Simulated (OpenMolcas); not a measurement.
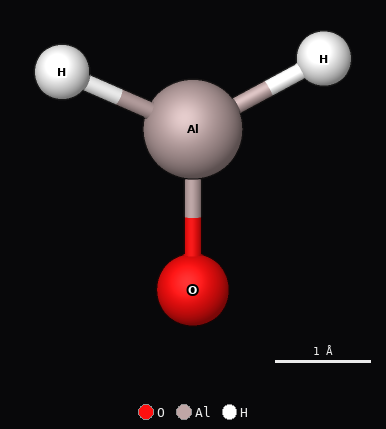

**Figure 1.** The input geometry (ball-and-stick view, seen at a tilt). Sticks mark near contacts.

# Run report: AlH₂O, excited-state calculation (part 1 of 4)

AlH₂O, multiplicity 2, SMILES [O][AlH2], computed with CASPT2/ANO-S-VDZ (OpenMolcas 26.06).

The geometry comes from this level: PBE0-D4/def2-TZVP.

**Output**
```
--- Start Module: gateway ---

                                              &GATEWAY

                       available to each process: 1.9 GB of memory, 1 thread

++    Symmetry information:
      ---------------------

                    Character Table for C1

                             E
                    a        1  x, y, xy, Rz, z, xz, Ry, yz, Rx, I
--

++    Basis set information:
      ----------------------

      Basis set label: O.ANO-S...3S2P.

      Electronic valence basis set:
      ------------------
      Associated Effective Charge   8.000000 au
      Associated Actual Charge      8.000000 au
      Nuclear Model: Point charge

      Shell  nPrim  nBasis  Cartesian Spherical Contaminant
         s      10       3        X
         p       6       2        X

      Basis set label: AL.ANO-S...4S3P.

      Electronic valence basis set:
      ------------------
      Associated Effective Charge  13.000000 au
      Associated Actual Charge     13.000000 au
      Nuclear Model: Point charge

      Shell  nPrim  nBasis  Cartesian Spherical Contaminant
         s      13       4        X
         p      10       3        X

      Basis set label: H.ANO-S...2S.

      Electronic valence basis set:
      ------------------
      Associated Effective Charge   1.000000 au
      Associated Actual Charge      1.000000 au
      Nuclear Model: Point charge

      Shell  nPrim  nBasis  Cartesian Spherical Contaminant
         s       7       2        X
--

++    Molecular structure info:
      -------------------------

                    ************************************************
                    **** Cartesian Coordinates / bohr, angstrom ****
                    ************************************************

     Center  Label                x              y              z                     x              y              z
        1      O1               0.118297      -1.618172       2.648262              0.062600      -0.856300       1.401400
        2      AL2              0.021354       0.056503      -0.151934              0.011300       0.029900      -0.080400
        3      H3              -2.172429      -0.681813      -2.033345             -1.149600      -0.360800      -1.076000
        4      H4               2.137469       2.129343      -0.501344              1.131100       1.126800      -0.265300

                    ***************************************
                    *    InterNuclear Distances / bohr    *
                    ***************************************

               1 O1            2 AL2           3 H3            4 H4
    1 O1       0.000000
    2 AL2      3.264205        0.000000
    3 H3       5.295436        2.982868        0.000000
    4 H4       5.295371        2.982734        5.368878        0.000000

                    *******************************************
                    *    InterNuclear Distances / angstrom    *
                    *******************************************

               1 O1            2 AL2           3 H3            4 H4
    1 O1       0.000000
    2 AL2      1.727343        0.000000
    3 H3       2.802224        1.578466        0.000000
    4 H4       2.802190        1.578395        2.841088        0.000000

                    **************************************
                    *    Valence Bond Angles / degree    *
                    **************************************
                          Atom centers                 Phi
                      3 H3       2 AL2      4 H4       128.31
--

            Nuclear Potential Energy             43.78513096 au

--- Stop Module: gateway /rc=_RC_ALL_IS_WELL_ ---

--- Start Module: seward ---

                                              &SEWARD

                       available to each process: 1.9 GB of memory, 1 thread

               SEWARD will generate:
                  Multipole Moment integrals up to order  2
                  Kinetic Energy integrals
                  Nuclear Attraction integrals (point charge)
                  One-Electron Hamiltonian integrals
                  Velocity integrals
                  Orbital angular momentum around (  0.0541  -0.5090   0.7936 )
                  Velocity quadrupole around (  0.0541  -0.5090   0.7936 )
                  Two-Electron Repulsion integrals

                   Integrals are discarded if absolute value <: 1.00E-14
                   Integral cutoff threshold is set to       <: 1.00E-16

            Nuclear Potential Energy             43.78513096 au

      Basis set specifications :
      Symmetry species         a
      Basis functions           26

--- Stop Module: seward /rc=_RC_ALL_IS_WELL_ ---

--- Start Module: rasscf ---

                                              &RASSCF

                       available to each process: 1.9 GB of memory, 1 thread

      Header of the ONEINT file:
      --------------------------

      OrdInt status: non-squared

      Cartesian coordinates in angstrom:
      -----------------------------------------------------
      No.  Label        X            Y            Z
      -----------------------------------------------------
       1   O1         0.06260000  -0.85630000   1.40140000
       2   AL2        0.01130000   0.02990000  -0.08040000
       3   H3        -1.14960000  -0.36080000  -1.07600000
       4   H4         1.13110000   1.12680000  -0.26530000
      -----------------------------------------------------
      Nuclear repulsion energy =   43.78513096

++    Wave function specifications:
      -----------------------------

      Number of closed shell electrons          20
      Number of electrons in active shells       3
      Max number of holes in RAS1 space          0
      Max nr of electrons in RAS3 space          0
      Number of inactive orbitals               10
      Number of active orbitals                  3
      Number of secondary orbitals              13
      Spin quantum number                      0.5
      State symmetry                             1
--

++    Orbital specifications:
      -----------------------

      Symmetry species                           1
                                                 a
      Frozen orbitals                            0
      Inactive orbitals                         10
      Active orbitals                            3
      RAS1 orbitals                              0
      RAS2 orbitals                              3
      RAS3 orbitals                              0
      Secondary orbitals                        13
      Deleted orbitals                           0
      Number of basis functions                 26
--

++    CI expansion specifications:
      ----------------------------

      Number of CSFs                             8
      Number of determinants                     9
      Number of root(s) required                 3
      Root chosen for geometry opt.              3
      CI roots used                              1     2     3
      weights                                0.333 0.333 0.333
      highest root included in the CI            3
      max. size of the explicit Hamiltonian      8
--

++    Optimization specifications:
      ----------------------------

      RASSCF algorithm: Conventional
      Maximum number of macro iterations       200
      Maximum number of SX iterations          100
      Threshold for RASSCF energy            1.000E-08
      Threshold for max MO rotation          1.000E-01
      Threshold for max BLB element          1.000E-04
      Level shift parameter                  5.000E-01
      Make Quasi-Newton update
--

      The MO-coefficients are taken from the file:
      step2.RasOrb
      Title: RASSCF average (pseudo-natural) orbitals

      Total molecular charge    0.00

      ************************************************************************************************************************
      *                                            Wave function control section                                             *
      ************************************************************************************************************************

                                         RASSCF iterations: Energy and convergence statistics
                                         ----------------------------------------------------

          iter iter root      energy       change     param      element    value   shift minimum  type update hh:mm:ss
 Nr of preliminary CI iterations:   1
        1   1    3    0  -317.77984655    0.00E+00   1.64E-05    7  26 1  6.25E-06   0.36   0.00    SX    NO    0:00:00
        2   1    3    0  -317.77984655   -2.38E-10   1.30E-05   13  16 1 -3.41E-06   0.36   0.00    SX    NO    0:00:00
        3   1    3    0  -317.77984655   -1.21E-10   1.03E-05   13  16 1 -2.71E-06   0.36   0.00    SX    NO    0:00:00
        4   1    3    0  -317.77984655   -7.05E-11   8.23E-06   13  16 1 -2.16E-06   0.36   0.00    SX    NO    0:00:00
      Convergence after  4 iterations
        5   1    3    0  -317.77984655   -4.19E-11   8.23E-06   13  16 1 -1.71E-06   0.36   0.00    SX    NO    0:00:00

      ************************************************************************************************************************
                                                      Wave function printout:
                       occupation of active orbitals, and spin coupling of open shells (u,d: Spin up or down)
      ************************************************************************************************************************

      Note: transformation to natural orbitals
      has been made, which may change the order of the CSFs.

      printout of CI-coefficients larger than  0.05 for root  1
      energy=    -317.873836
      conf/sym  111     Coeff  Weight
             1  2u0   0.98738 0.97492
             6  uud   0.14930 0.02229

      printout of CI-coefficients larger than  0.05 for root  2
      energy=    -317.853275
      conf/sym  111     Coeff  Weight
             2  u20  -0.99908 0.99815

      printout of CI-coefficients larger than  0.05 for root  3
      energy=    -317.612428
      conf/sym  111     Coeff  Weight
             1  2u0   0.13685 0.01873
             4  udu  -0.30145 0.09087
             6  uud  -0.93785 0.87957
             8  0u2  -0.10406 0.01083

      Natural orbitals and occupation numbers for root  1
      sym 1:   1.992136   1.000000   0.007864

      Natural orbitals and occupation numbers for root  2
      sym 1:   1.000793   1.998361   0.000846

      Natural orbitals and occupation numbers for root  3
      sym 1:   1.225500   1.000000   0.774500

      ************************************************************************************************************************
      *                                                    Final results                                                     *
      ************************************************************************************************************************

++    Final optimization conditions:
      ------------------------------

      Average CI energy                            -317.77984655
      RASSCF energy for state  3                   -317.61242843
      Super-CI energy                                -0.00000000
      RASSCF energy change                           -0.00000000
      Max change in MO coefficients               5.517E-06
      Max non-diagonal density matrix element     8.231E-06
      Maximum BLB matrix element                 -1.715E-06
      (orbital pair  13,  16 in symmetry   1)
      Norm of electronic gradient            2.982E-01
--

      Final state energy(ies):
      ------------------------

::    RASSCF root number  1 Total energy:   -317.87383631
::    RASSCF root number  2 Total energy:   -317.85327492
::    RASSCF root number  3 Total energy:   -317.61242843
      Von Neumann Entropy (Root   1) =  0.53708

      Mulliken population analysis for root number:  1
      -----------------------------------------------

++    Molecular charges:
      ------------------

      Mulliken charges per centre
      ---------------------------

                O1      AL2     H3      H4
      Total    8.6393 11.9836  1.1885  1.1885

      N-E     -0.6393  1.0164 -0.1885 -0.1885

      Total electronic charge=   23.000000

      Total            charge=   -0.000000
--

      Expectation values of various properties for root number:  1
      -----------------------------------------------------------

++    Molecular properties:
      ---------------------

      Charge (e):
                      =   -0.0000
      Dipole Moment (debye):
      Origin of the operator (angstrom)=    0.0286   -0.2693    0.4199
                   X= -8.5199E-02               Y=  1.4777E+00               Z= -2.4714E+00           Total=  2.8808E+00
      Quadrupole Moment (debye*angstrom):
      Origin of the operator (angstrom)=    0.0286   -0.2693    0.4199
                  XX= -2.0598E+01              XY= -2.0871E+00              XZ= -1.4100E+00              YY= -2.0765E+01
                  YZ=  2.7591E+00              ZZ= -2.3557E+01
      In traceless form (debye*angstrom)
                  XX=  1.5626E+00              XY= -3.1306E+00              XZ= -2.1150E+00              YY=  1.3132E+00
                  YZ=  4.1386E+00              ZZ= -2.8758E+00
--

      Mulliken spin population analysis for root number:  1
      ---------------------------------------------------

++    Molecular charges:
      ------------------

      Mulliken spin population per centre
      ---------------------------

                O1      AL2     H3      H4
      Total    0.9965 -0.0235  0.0135  0.0135

      Total electronic spin=    1.000000
--

      LoProp population analysis for root number:  1
      -----------------------------------------------

++    LoProp analysis:
      ----------------

++    Static properties:
      ------------------

      LoProp Charges per center

                   O1       AL2      H3       H4
      Nuclear      8.0000  13.0000   1.0000   1.0000
      Electronic  -8.5420 -12.1479  -1.1551  -1.1551

      Total       -0.5420   0.8521  -0.1551  -0.1551
--

      Natural Bond Order analysis for root number:  1

++    Natural Bond Order analysis
      ---------------------------
      Based on LoProp computed density
      -------------------------------------------------------------------------------------
      Atom A       Atom B       Bond Order
      -------------------------------------------------------------------------------------
      NBO located      1.000 non-bonded electrons on atom O1
      NBO located      0.941 non-bonded electrons on atom O1
      NBO located      0.990 non-bonded electrons on atom AL2
      NBO located      1.000 non-bonded electrons on atom AL2
      NBO located      0.996 non-bonded electrons on atom AL2
      NBO located      0.998 non-bonded electrons on atom AL2
      NBO located      0.999 non-bonded electrons on atom AL2
      The remaining    5.422 electrons are to be considered as diffuse
--

--

      Von Neumann Entropy (Root   2) =  0.50575

      Mulliken population analysis for root number:  2
      -----------------------------------------------

++    Molecular charges:
      ------------------

      Mulliken charges per centre
      ---------------------------

                O1      AL2     H3      H4
      Total    8.7202 11.8757  1.2021  1.2020

      N-E     -0.7202  1.1243 -0.2021 -0.2020

      Total electronic charge=   23.000000

      Total            charge=   -0.000000
--
```

Run time: the OpenMolcas run behind this (4 atoms in its input) needed 3.6 s of wall time on one thread of AMD EPYC 7R43 (Zen 3). The command was `pymolcas step8.inp > step8.log`. The host was shared, so the time is rough.
